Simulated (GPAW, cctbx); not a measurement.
# Spherical atoms fitted to a bonded crystal: BP

BP in the cubic space group F4̄3m, with a = 4.551 Å. X-ray intensities were simulated from a PBE density from GPAW (a 550 eV cutoff and 7 × 7 × 7 k-points), with known thermal motion and noise (60,000 counts for the strongest reflection, and 1.5 % on top), and then refined in cctbx with spherical atoms, as is usual. The goodness of fit tells how far the misfit exceeds the noise, for three ranges of the data; d is the spacing of the reflecting planes.

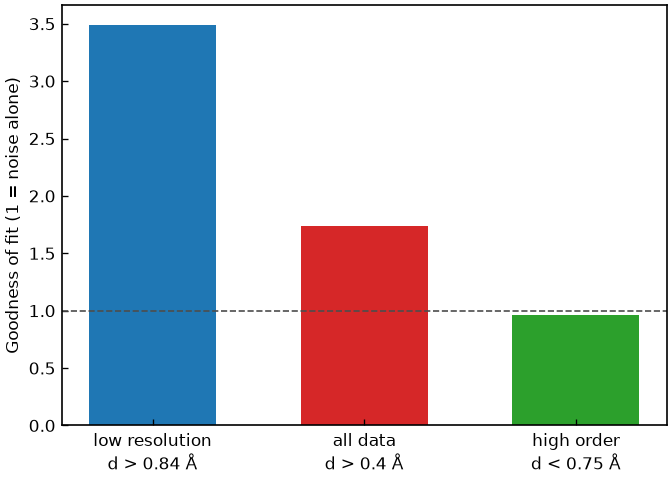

With the low-resolution data alone the goodness of fit is 3.5, with the high-order data 1.0. Electrons moved by bonding scatter mostly to low angles, and spherical atoms can't follow them there. In all three fits the displacement parameters stay within 5 % or three standard uncertainties of the true ones.

```
          data  unique reflections  goodness of fit  R1 (%)
low resolution                  18             3.49    0.86
      all data                 101             1.74    0.49
    high order                  77             0.96    0.29
```

Run times and hardware (BP), on shared hosts:

| program | run | level | atoms | k-mesh | cutoff | hardware | runs | wall time |
| --- | --- | --- | --- | --- | --- | --- | --- | --- |
| GPAW | SCF and density | PBE | 2 | 7×7×7 | 550 eV | 4 MPI ranks of Intel Xeon Platinum 8559C (Emerald Rapids) | 1 | 3.8 s |
| cctbx | simulated reflections | – | – | – | – | 1 thread of Intel Xeon Platinum 8559C (Emerald Rapids) | 1 | 0.2 s |
| cctbx | refinement | – | – | – | – | 1 thread of Intel Xeon Platinum 8559C (Emerald Rapids) | 3 | 0.24 to 0.26 s each |

Each time is that of one step. Some steps read the files of earlier runs, which need not all be listed here.
